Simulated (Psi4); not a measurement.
**CuF: excited-state calculation**

- system: CuF
- method: TDDFT (B3LYP)/cc-pVTZ, RKS (Psi4 1.11)

The geometry was optimised with B3LYP/cc-pVTZ.

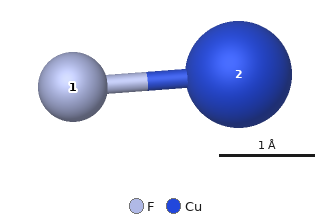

**Figure 1.** The structure as given in the input (ball-and-stick view, seen at a tilt; atoms are numbered from 1 in the order of the input). Sticks mark near contacts. Bond lengths as drawn: Cu–F 1.76 Å.

## Input file (calc.py)
```python
import psi4

psi4.set_memory(1600000000)
psi4.set_num_threads(1)
psi4.core.set_output_file('psi4.out', False)

mol = psi4.geometry("""
F
Cu 1 1.761444
units angstrom
symmetry c1
""")

psi4.set_options({
    'basis': 'cc-pVTZ',
    'save_jk': True,
})

from psi4.driver.procrouting.response.scf_response import tdscf_excitations
result, w = psi4.energy('b3lyp', molecule=mol, return_wfn=True)
states = tdscf_excitations(w, states=6, tda=False)
for k, s in enumerate(states, 1):
    print(f"root {k}: {s['EXCITATION ENERGY'] * 27.211386:.4f} eV  f = {s['OSCILLATOR STRENGTH (LEN)']:.4f}  {s['SYMMETRY']}")
print(f'b3lyp energy: {result:.10f} Eh')
for k, v in sorted(psi4.core.scalar_variables().items()):
    print(f'{k:45s} {v:18.10f}')
```

Hardware: 1 thread of Intel Xeon @ 2.60GHz (Ice Lake), 24 GiB of memory available, shared host.

Launch command:
```bash
python calc.py
```

## Output
```
=> Loading Basis Set <=

    Name: CC-PVTZ
    Role: ORBITAL
    Keyword: BASIS

         ---------------------------------------------------------
                                   SCF
                              RKS Reference
                        1 Threads,   1525 MiB Core
         ---------------------------------------------------------

  ==> Geometry <==

    Molecular point group: c1
    Full point group: C_inf_v

    Geometry (in Angstrom), charge = 0, multiplicity = 1:

       Center              X                  Y                   Z               Mass
    ------------   -----------------  -----------------  -----------------  -----------------
         F            0.000000000000     0.000000000000    -1.352980191534    18.998403162730
         CU           0.000000000000     0.000000000000     0.408463808466    62.929597720000

  Running in c1 symmetry.

  Rotational constants: A = ************  B =      0.37232  C =      0.37232 [cm^-1]
  Rotational constants: A = ************  B =  11161.94353  C =  11161.94353 [MHz]
  Nuclear repulsion =   78.410242951163937

  Charge       = 0
  Multiplicity = 1
  Electrons    = 38
  Nalpha       = 19
  Nbeta        = 19

  ==> Algorithm <==

  SCF Algorithm Type is DF.
  DIIS enabled.
  MOM disabled.
  Fractional occupation disabled.
  Guess Type is SAD.
  Energy threshold   = 1.00e-06
  Density threshold  = 1.00e-06
  Integral threshold = 1.00e-12

  ==> Primary Basis <==

  Basis Set: CC-PVTZ
    Blend: CC-PVTZ
    Number of shells: 30
    Number of basis functions: 98
    Number of Cartesian functions: 119
    Spherical Harmonics?: true
    Max angular momentum: 4

  ==> DFT Potential <==

   => LibXC <=

    Version 7.1.2

   => Composite Functional: B3LYP <=

    B3LYP Hyb-GGA Exchange-Correlation Functional

    Deriv               =              1
    GGA                 =           TRUE
    Meta                =          FALSE

    Exchange Hybrid     =           TRUE
    MP2 Hybrid          =          FALSE

   => Exchange Functionals <=

    0.0800   Slater exchange
    0.7200         Becke 88

   => Exact (HF) Exchange <=

    0.2000               HF

   => Correlation Functionals <=

    0.1900   Vosko, Wilk & Nusair (VWN5_RPA)
    0.8100   Lee, Yang & Parr

   => LibXC Density Thresholds  <==

    XC_HYB_GGA_XC_B3LYP:  1.00E-15

   => Molecular Quadrature <=

    Radial Scheme          =       TREUTLER
    Pruning Scheme         =           NONE
    Nuclear Scheme         =       TREUTLER

    Blocking Scheme        =         OCTREE
    BS radius alpha        =              1
    Pruning alpha          =              1
    Radial Points          =             75
    Spherical Points       =            302
    Total Points           =          43762
    Total Blocks           =            409
    Max Points             =            256
    Max Functions          =             98
    Weights Tolerance      =       1.00E-15

   => Loading Basis Set <=

    Name: (CC-PVTZ AUX)
    Role: JKFIT
    Keyword: DF_BASIS_SCF

  ==> Integral Setup <==

  DFHelper Memory: AOs need 0.028 GiB; user supplied 1.014 GiB.
  SCF_SUBTYPE=INCORE selected. In-core MEM_DF algorithm will be used.
  Using in-core AOs.

  ==> MemDFJK: Density-Fitted J/K Matrices <==

    J tasked:                   Yes
    K tasked:                   Yes
    wK tasked:                   No
    Memory [MiB]:              1038
    Algorithm:                 Core
    Schwarz Cutoff:           1E-12
    Mask sparsity (%):       0.0000
    Fitting Condition:        1E-10

   => Auxiliary Basis Set <=

  Basis Set: (CC-PVTZ AUX)
    Blend: CC-PVTZ-JKFIT + DEF2-UNIVERSAL-JKFIT
    Number of shells: 83
    Number of basis functions: 343
    Number of Cartesian functions: 473
    Spherical Harmonics?: true
    Max angular momentum: 6

  Cached 100.0% of DFT collocation blocks in 0.104 [GiB].

  Minimum eigenvalue in the overlap matrix is 8.1710120829E-04.
  Reciprocal condition number of the overlap matrix is 2.0571342637E-04.
    Using symmetric orthogonalization.

  ==> Pre-Iterations <==

  SCF Guess: Superposition of Atomic Densities via on-the-fly atomic UHF (no occupation information).

   -------------------------
    Irrep   Nso     Nmo
   -------------------------
     A         98      98
   -------------------------
    Total      98      98
   -------------------------

  ==> Iterations <==

                           Total Energy        Delta E     RMS |[F,P]|

   @DF-RKS iter SAD: -1737.84548257360393   -1.73785e+03   0.00000e+00
   @DF-RKS iter   1: -1737.41564879536804    4.29834e-01   4.74185e-02 ADIIS/DIIS
   @DF-RKS iter   2: -1701.05549535767250    3.63602e+01   9.35915e-02 ADIIS/DIIS
   @DF-RKS iter   3: -1738.99634434195696   -3.79408e+01   3.53802e-02 ADIIS/DIIS
   @DF-RKS iter   4: -1740.44844970734198   -1.45211e+00   4.87290e-03 ADIIS/DIIS
   @DF-RKS iter   5: -1740.39505246866725    5.33972e-02   6.03086e-03 ADIIS/DIIS
   @DF-RKS iter   6: -1740.49352434752564   -9.84719e-02   1.05872e-03 ADIIS/DIIS
   @DF-RKS iter   7: -1740.49516934464214   -1.64500e-03   4.06069e-04 ADIIS/DIIS
   @DF-RKS iter   8: -1740.49544115256299   -2.71808e-04   3.25453e-05 DIIS
   @DF-RKS iter   9: -1740.49544454227885   -3.38972e-06   2.03967e-05 DIIS
   @DF-RKS iter  10: -1740.49544561884522   -1.07657e-06   3.60648e-06 DIIS
   @DF-RKS iter  11: -1740.49544563956147   -2.07162e-08   1.91381e-06 DIIS
   @DF-RKS iter  12: -1740.49544564561711   -6.05564e-09   1.53077e-07 DIIS
  Energy and wave function converged.

  ==> Post-Iterations <==

   Electrons on quadrature grid:
      Ntotal   =   38.0000236290 ; deviation = 2.363e-05

    Orbital Energies [Eh]
    ---------------------

    Doubly Occupied:

       1A   -323.001289     2A    -38.799664     3A    -34.002873
       4A    -34.002873     5A    -34.002685     6A    -24.576623
       7A     -4.312047     8A     -2.809179     9A     -2.803767
      10A     -2.803767    11A     -1.053927    12A     -0.384522
      13A     -0.349189    14A     -0.349189    15A     -0.298828
      16A     -0.298828    17A     -0.274621    18A     -0.274621
      19A     -0.263883

    Virtual:

      20A     -0.124077    21A      0.001071    22A      0.001071
      23A      0.052655    24A      0.070378    25A      0.181225
      26A      0.181225    27A      0.264316    28A      0.422506
      29A      0.422506    30A      0.469162    31A      0.469162
      32A      0.517416    33A      0.537676    34A      0.884526
      35A      0.903977    36A      0.903977    37A      0.921501
      38A      0.921501    39A      0.936079    40A      1.731388
      41A      1.893996    42A      1.915464    43A      1.915464
      44A      2.004601    45A      2.004605    46A      2.058711
      47A      2.058735    48A      2.218058    49A      2.218058
      50A      2.756139    51A      3.563750    52A      3.563751
      53A      3.567513    54A      3.567513    55A      3.624380
      56A      3.624380    57A      3.634838    58A      3.857549
      59A      4.211672    60A      4.211672    61A      4.288044
      62A      4.673299    63A      4.673299    64A      4.969399
      65A      6.937312    66A      6.937312    67A      6.951133
      68A      6.951245    69A      6.967071    70A      6.967071
      71A      7.003971    72A      7.800578    73A      7.800578
      74A      7.867780    75A      7.867780    76A      8.051433
      77A      8.344023    78A      8.344756    79A      8.454793
      80A      8.454793    81A      8.924513    82A     10.725526
      83A     13.583535    84A     13.583539    85A     13.583800
      86A     13.583800    87A     13.611028    88A     13.611028
      89A     13.767741    90A     13.814806    91A     13.814806
      92A     13.815940    93A     13.815943    94A     13.818847
      95A     13.818847    96A     13.821151    97A     13.821168
      98A     13.846934

    Final Occupation by Irrep:
              A
    DOCC [    19 ]
    NA   [    19 ]
    NB   [    19 ]

  @DF-RKS Final Energy: -1740.49544564561711

   => Energetics <=

    Nuclear Repulsion Energy =             78.4102429511639372
    One-Electron Energy =               -2584.2984550017181391
    Two-Electron Energy =                 828.0154973712490118
    DFT Exchange-Correlation Energy =     -62.6227309663120266
    Empirical Dispersion Energy =           0.0000000000000000
    VV10 Nonlocal Energy =                  0.0000000000000000
    Total Energy =                      -1740.4954456456171101

Computation Completed

Properties will be evaluated at   0.000000,   0.000000,   0.000000 [a0]

Properties computed using the SCF density matrix

 Multipole Moments:

 ------------------------------------------------------------------------------------
     Multipole            Electronic (a.u.)      Nuclear  (a.u.)        Total (a.u.)
 ------------------------------------------------------------------------------------

 L = 1.  Multiply by 2.5417464519 to convert [e a0] to [Debye]
 Dipole X            :          0.0000000            0.0000000            0.0000000
 Dipole Y            :         -0.0000000            0.0000000           -0.0000000
 Dipole Z            :          2.5424997           -0.6262010            1.9162988
 Magnitude           :                                                    1.9162988

 ------------------------------------------------------------------------------------

	total time  =         17 seconds =       0.28 minutes

******************************************************************************************
**********                               WARNING                                **********
**********       The names of excited state variables changed between 1.5       **********
**********     and 1.6. For a quick solution, remove the symmetry specifier     **********
**********   from the variable name. For full details, see 'Notes on Psivars'   **********
**********                        in the documentation.                         **********
******************************************************************************************

         ---------------------------------------------------------
                         TDSCF excitation energies
         ---------------------------------------------------------

  ==> Options <==

     Residual threshold  : 1.0000e-04
     Initial guess       : denominators
     Reference           : RHF
     Solver type         : RPA (Hamiltonian)

  ==> Requested Excitations <==

      6 singlet states with A symmetry

  ==> Seeking the lowest 6 singlet states with A symmetry

                        Generalized Hamiltonian Solver

  ==> Options <==

    Max number of iterations        = 60
    Eigenvector tolerance           = 1.0000e-04
    Max number of expansion vectors = 1200

  => Iterations <=
                              Max[D[value]]     Max[|R|]   # vectors
  HamiltonianSolver iter   1:   1.73141e-01  4.01724e-01     24
  HamiltonianSolver iter   2:   1.53099e-02  1.03284e-01     36
  HamiltonianSolver iter   3:   6.67330e-04  3.27260e-02     48
  HamiltonianSolver iter   4:   6.61119e-05  4.72458e-03     60
  HamiltonianSolver iter   5:   1.34479e-06  5.94518e-04     72
  HamiltonianSolver iter   6:   3.44722e-08  7.19562e-05     74      Converged

******************************************************************************************
**********                               WARNING                                **********
**********  Length-gauge rotatory strengths are **NOT** gauge-origin invariant  **********
******************************************************************************************

                                    Excitation Energy         Total Energy        Oscillator Strength             Rotatory Strength
     #   Sym: GS->ES (Trans)        au              eV              au          au (length)    au (velocity)    au (length)    au (velocity)
    ---- -------------------- --------------- --------------- --------------- --------------- --------------- --------------- ---------------
     1        A->A (1 A)       0.08532         2.32173        -1740.41012      0.0066          0.0069         -0.0000         -0.0000
     2        A->A (1 A)       0.08532         2.32173        -1740.41012      0.0066          0.0069          0.0000          0.0000
     3        A->A (1 A)       0.08831         2.40308        -1740.40713      0.0056          0.0033         -0.0000         -0.0000
     4        A->A (1 A)       0.10180         2.77009        -1740.39365      0.0000          0.0000         -0.0000         -0.0000
     5        A->A (1 A)       0.10180         2.77009        -1740.39365      0.0000          0.0000          0.0000         -0.0000
     6        A->A (1 A)       0.17157         4.66863        -1740.32388      0.0018          0.0008          0.0000          0.0000

Contributing excitations and de-excitations
Only contributions with abs(coeff) > 1.00e-01 will be printed:

Excited State    1 (1 A):   0.08532 au   534.02 nm f = 0.0066
  Sums of squares: Xssq =  1.002528e+00; Yssq =  2.528454e-03; Xssq - Yssq =  1.000000e+00
     14a  ->  20a    -0.162941 ( 2.655%)
     17a  ->  20a     0.128682 ( 1.656%)
     18a  ->  20a     0.974652 (94.995%)

Excited State    2 (1 A):   0.08532 au   534.02 nm f = 0.0066
  Sums of squares: Xssq =  1.002528e+00; Yssq =  2.528459e-03; Xssq - Yssq =  1.000000e+00
     13a  ->  20a     0.162940 ( 2.655%)
     17a  ->  20a    -0.974652 (94.995%)
     18a  ->  20a     0.128682 ( 1.656%)

Excited State    3 (1 A):   0.08831 au   515.94 nm f = 0.0056
  Sums of squares: Xssq =  1.014022e+00; Yssq =  1.402175e-02; Xssq - Yssq =  1.000000e+00
     19a  ->  20a     0.993474 (98.699%)

Excited State    4 (1 A):   0.10180 au   447.58 nm f = 0.0000
  Sums of squares: Xssq =  1.001378e+00; Yssq =  1.378290e-03; Xssq - Yssq =  1.000000e+00
     16a  ->  20a     0.996933 (99.388%)

Excited State    5 (1 A):   0.10180 au   447.58 nm f = 0.0000
  Sums of squares: Xssq =  1.001378e+00; Yssq =  1.378292e-03; Xssq - Yssq =  1.000000e+00
     15a  ->  20a     0.996933 (99.388%)

Excited State    6 (1 A):   0.17157 au   265.57 nm f = 0.0018
  Sums of squares: Xssq =  1.000314e+00; Yssq =  3.141263e-04; Xssq - Yssq =  1.000000e+00
     13a  ->  20a     0.101309 ( 1.026%)
     14a  ->  20a     0.978191 (95.686%)
     18a  ->  20a     0.164931 ( 2.720%)

******************************************************************************************
**********                               WARNING                                **********
**********       The names of excited state variables changed between 1.5       **********
**********     and 1.6. For a quick solution, remove the symmetry specifier     **********
**********   from the variable name. For full details, see 'Notes on Psivars'   **********
**********                        in the documentation.                         **********
******************************************************************************************
```

## Standard output
```
root 1: 2.3217 eV  f = 0.0066  A
root 2: 2.3217 eV  f = 0.0066  A
root 3: 2.4031 eV  f = 0.0056  A
root 4: 2.7701 eV  f = 0.0000  A
root 5: 2.7701 eV  f = 0.0000  A
root 6: 4.6686 eV  f = 0.0018  A
b3lyp energy: -1740.4954456456 Eh
CURRENT ENERGY                                  -1740.4954456456
CURRENT REFERENCE ENERGY                        -1740.4954456456
DD SOLVATION ENERGY                                 0.0000000000
DFT FUNCTIONAL TOTAL ENERGY                     -1740.4954456456
DFT TOTAL ENERGY                                -1740.4954456456
DFT VV10 ENERGY                                     0.0000000000
DFT XC ENERGY                                     -62.6227309663
GRID ELECTRONS ALPHA                               19.0000118145
GRID ELECTRONS BETA                                19.0000118145
GRID ELECTRONS TOTAL                               38.0000236290
NUCLEAR REPULSION ENERGY                           78.4102429512
ONE-ELECTRON ENERGY                             -2584.2984550017
PCM POLARIZATION ENERGY                             0.0000000000
PE ENERGY                                           0.0000000000
SCF ITERATION ENERGY                            -1740.4954456456
SCF ITERATIONS                                     12.0000000000
SCF TOTAL ENERGY                                -1740.4954456456
TWO-ELECTRON ENERGY                               828.0154973712
XC GRID RADIAL POINTS                              75.0000000000
XC GRID SPHERICAL POINTS                          302.0000000000
XC GRID TOTAL POINTS                            43762.0000000000
```

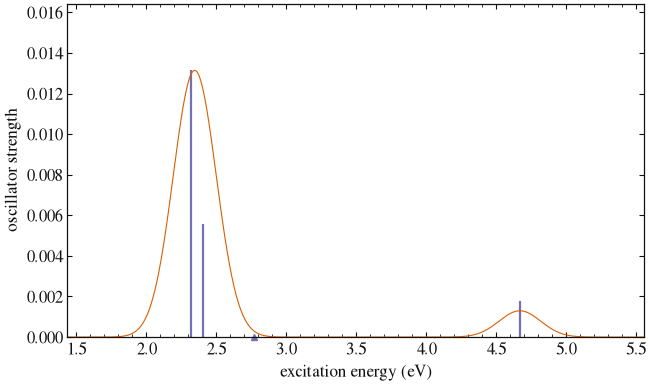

**Figure 2.** Computed excitations as sticks (degenerate states added up, dark ones marked on the axis), with a Gaussian envelope of 0.35 eV full width at half maximum, scaled to the tallest. Of the 6 states the lowest lies at 2.32 eV (f = 0.007); the strongest line is at 2.32 eV, or 534 nm (f = 0.013, summed over 2 states that lie within 0.004 eV).

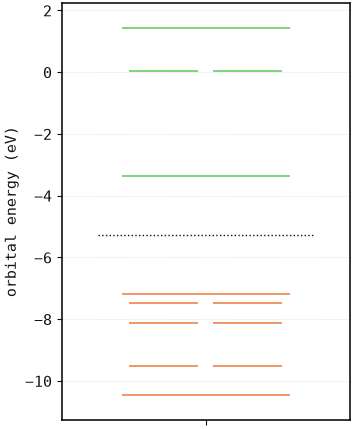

**Figure 3.** Orbital energies near the frontier; the dotted line parts filled from empty levels, and levels within 0.02 eV of each other stand side by side. Highest filled −7.18 eV, lowest empty −3.38 eV, 3.80 eV apart.

## Key numbers

```json
{"quantity": "outcome", "value": "converged"}
{"quantity": "total energy", "value": "−1740.495446 hartree"}
{"quantity": "basis functions", "value": "98"}
{"quantity": "HOMO", "value": "−7.18 eV"}
{"quantity": "LUMO", "value": "−3.38 eV"}
{"quantity": "dipole moment", "value": "4.87 D"}
{"quantity": "lowest excitation", "value": "2.32 eV"}
{"quantity": "wall time", "value": "28 s"}
{"quantity": "peak memory", "value": "0.84 GiB"}
```
